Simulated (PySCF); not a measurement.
## Electronic structure of GaBr in real space

```xyz
2

Ga    0.0000    0.0000   -1.2704
Br    0.0000    0.0000    1.1096
```

Theory: PBE0/def2-TZVPPD, non-relativistic Hamiltonian with scalar-relativistic core potentials where named, at a bond length of 2.380 Å (PySCF 2.14.0).

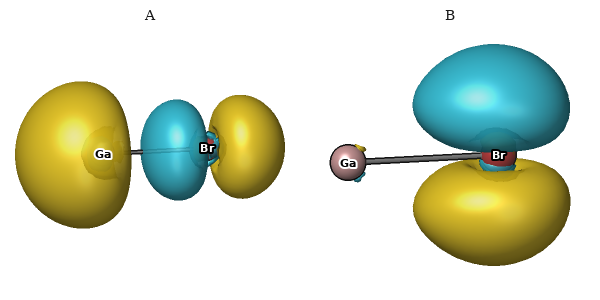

Figure 1. Two frontier orbitals, each drawn at the value that holds 80 % of its norm (yellow and cyan are the two phases), in no order; of a degenerate pair one member is drawn.

Q: Name the orbitals and rank them from lowest to highest energy.

A: Orbital B: π, occupied, −8.24 eV; mainly on Br (95 %).
Orbital A: σ, occupied, −7.34 eV; shared between the atoms (Ga 60 %, Br 40 %).

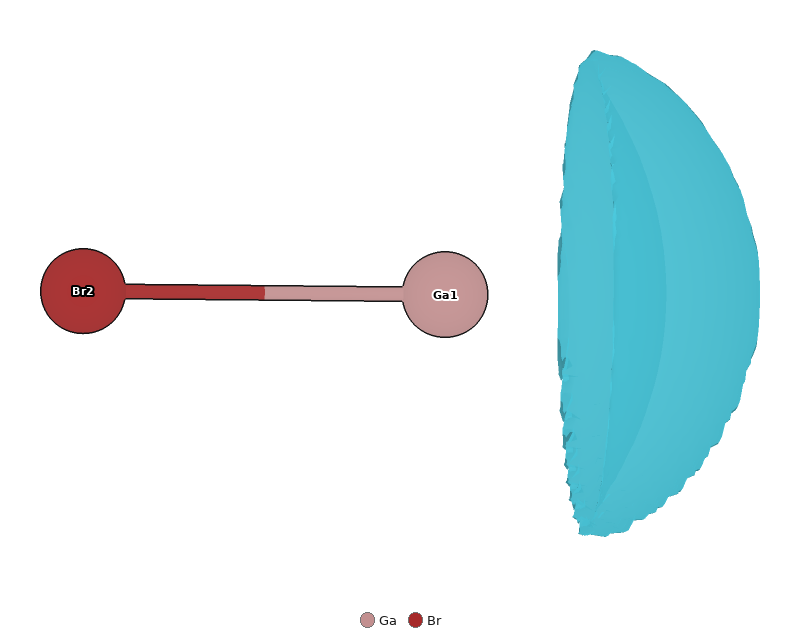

Figure 2. Isosurface of the ELF at 0.9 (cyan), seen from one side. Core shells and regions of very low density are left out.

Q: Where are the electrons localised?

A: At this value the surface marks out one lobe on Ga, pointing away from the bonds (lone pairs). Profiles from the grid: Ga–Br (2.38 Å): the ELF peaks at about 0.75 in the valence shell of Br, 1.0 Å from its nucleus, and is about 0.60 at the midpoint.

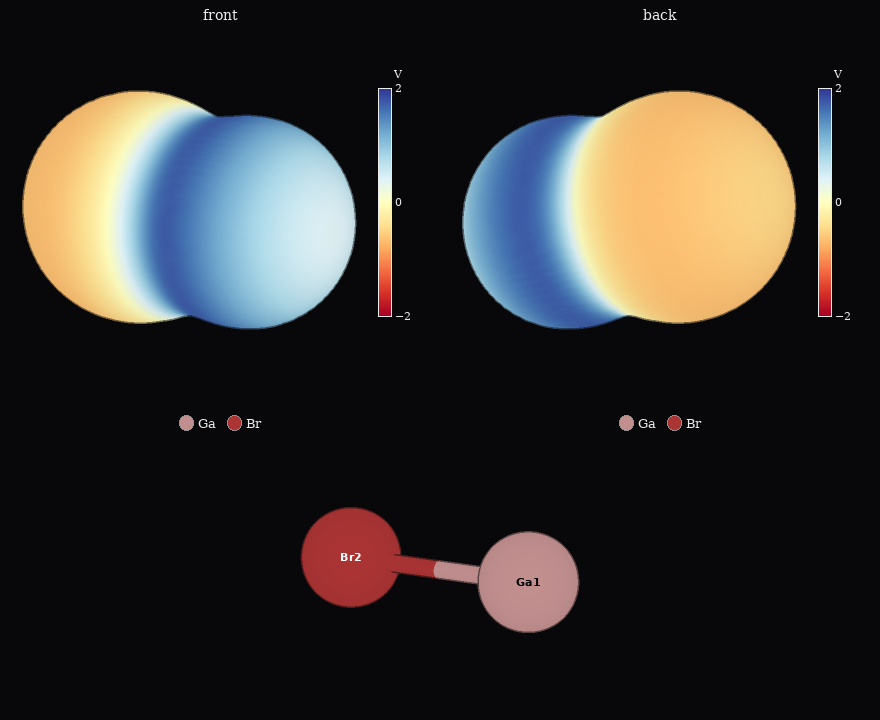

Figure 3. The electrostatic potential painted on the density surface at 0.002 e/bohr³, seen from the front and from behind; the colour scale runs from red (negative) to blue (positive). The bare structure is drawn below in the same view.

Q: Which sites attract a positive test charge, and which a negative one?

A: A positive charge is drawn to the negative regions and a negative charge to the positive ones. The most negative region (about −0.7 V) lies over Br2, the most positive (about +1.8 V) over Ga1.
